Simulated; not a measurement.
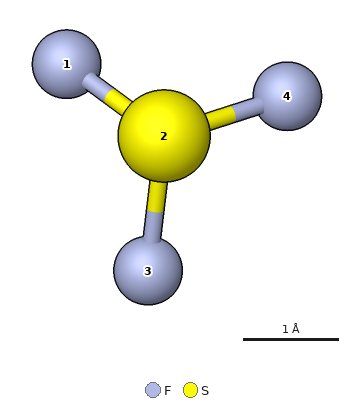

Fig. 1: The structure (ball-and-stick view, seen on its broad side; atoms are numbered from 1 in the order of the input). Bond lengths as drawn: F–S 1.54 Å.

# Single-point calculation of SF3 (charge +1)

System: SF3, charge +1, SMILES F[S+](F)F.
Method: CCSD(T)/def2-TZVPP, RHF.

The geometry was optimised with B3LYP/def2-SVP.

Input file
```yaml
basis:
  gaussian:
    orbitals: def2-TZVPP
crystal:
  periodic: [false, false, false]
  atoms:
    - {symbol: F, position_ang: [0.637608, 0.195888, 1.197321]}
    - {symbol: S, position_ang: [0.446090, -0.060363, -0.311028]}
    - {symbol: F, position_ang: [-0.559810, -1.227032, -0.243919]}
    - {symbol: F, position_ang: [-0.523888, 1.091508, -0.642374]}
total_charge: 1
correlation:
  method: ccsd_t
  frozen_orbitals: {F: 1, S: 5}
scf:
  omitted_lower_state_checks: [cluster_reference, increment]
```

Command:
```bash
dft run run.yaml --threads 1 --pin off --max-ram 3480MiB --events-out events.jsonl --progress --plain --runs-dir runs
```

The program's output
```
Functional definition: HF
  name "HF"
  exchange = exact_x
  correlation = 0
these checks for a lower state are left out or cut short: cluster_reference, increment
874 factors; integrals over basis functions are off by at most 1.1e-3 eV
mean field evaluation 1: about -18921.7750 eV, gradient 6.5e1 eV
mean field evaluation 2: about -18921.9550 eV, gradient 6.5e1 eV
mean field evaluation 4: about -18928.3123 eV, gradient 3.2e0 eV
mean field evaluation 8: about -18928.3992 eV, gradient 2.9e-1 eV
mean field evaluation 16: about -18928.3998 eV, gradient 2.2e-6 eV
mean field -18928.39981765 eV, -695.6058631686 hartree, gradient 2.2e-6 eV, S^2 0.000000; 0 other end points of the search recorded, 0 dependent functions left out
8 core orbitals not correlated: weight in the atoms' cores, before any rotation towards them, 1.000 or more for the frozen orbitals, at most 0.000 for the correlated occupied ones
reference -18928.39981765 eV, -695.6058631686 hartree; 13, 13 occupied and 114, 114 virtual orbitals, 874 factors
second order -25.14983552 eV of doubles, -0.00000000 eV of singles
cycle   1  -24.48243986 eV  change    6.7e-1 eV  update   1.3e-1
cycle   2  -25.12873792 eV  change   -6.5e-1 eV  update   4.3e-2
cycle   3  -25.29223036 eV  change   -1.6e-1 eV  update   2.2e-2
cycle   4  -25.26617029 eV  change    2.6e-2 eV  update   6.1e-3
cycle   5  -25.26121217 eV  change    5.0e-3 eV  update   3.0e-3
cycle   6  -25.26445673 eV  change   -3.2e-3 eV  update   8.2e-4
cycle   7  -25.26417839 eV  change    2.8e-4 eV  update   3.1e-4
cycle   8  -25.26402274 eV  change    1.6e-4 eV  update   6.6e-5
cycle   9  -25.26405671 eV  change   -3.4e-5 eV  update   2.9e-5
cycle  10  -25.26405928 eV  change   -2.6e-6 eV  update   8.7e-6
perturbative correction -0.92541100 eV, -0.0340082271 hartree
Total energy: -18954.58928794 eV, -696.5683084498 hartree
Checks for a lower state left out: cluster_reference, increment
```

Summary

```tsv
quantity	value
outcome	converged
total energy	−696.568308 hartree
SCF energy	−695.605863 hartree
MP2 energy	−696.530103 hartree
CCSD energy	−696.534300 hartree
correlation energy	−0.962445 hartree
(T) correction	−0.034008 hartree
basis functions	135
T1 diagnostic	0.018
SCF solution under orbital rotations	stable
hardware	1 thread of AMD EPYC (Zen 5), 128 GiB of memory available, shared host
wall time	6.9 s
peak memory	0.6 GiB
```
